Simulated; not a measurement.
This input was run:

```
crystal:
  lattice:
    - [4.0046071643, 0.0, 0.0]
    - [0.0, 4.0046071643, 0.0]
    - [0.0, 0.0, 5.4275684717]
  atoms:
    - { symbol: Na, position: [0.0, 0.0, 0.0] }
    - { symbol: Se, position: [0.0, 0.0, 0.5] }
    - { symbol: Sc, position: [0.5, 0.5, 0.5] }
    - { symbol: Se, position: [0.5, 0.5, 0.0] }
kpoints:
  mp_grid: { grid: [4, 4, 4] }
  band_path:
    path:
      - [0.0, 0.0, 0.0]
      - [0.0, 0.5, 0.0]
      - [0.5, 0.5, 0.0]
      - [0.0, 0.0, 0.5]
      - [0.0, 0.5, 0.5]
      - [0.5, 0.5, 0.5]
      - [0.0, 0.0, 0.1]
    npoints: 1
hamiltonian:
  xc: pbe0
scf:
  occupations: { method: fixed }
  n_extra_bands: 5
output:
  forces: true
  stress: true
  eigenvalues: true
```

Launched with:
```bash
dft run input.yaml --threads 2 --pin off --max-ram 2211MiB --backend cpu --events-out ev --progress --plain --runs-dir out
```

Predict the main features of the density of states.

There is a gap; over the k points computed it is 1.32 eV (direct among those points). The upper group of valence states starts about 5.5 eV under the valence-band top, with a gap beneath it; it holds about 12 electrons a cell.

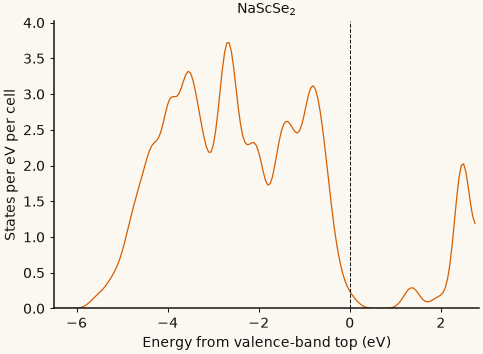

Density of states. Energies are counted from the top of the valence band. The curve is built from the levels of the k mesh with Gaussians 0.4 eV wide, which also blur the band edges.

Time and hardware: the PBE0 single point behind this (4 atoms in its input) needed 98 s on 2 threads of Arm Neoverse V1. The host was shared, and the program was a development build.
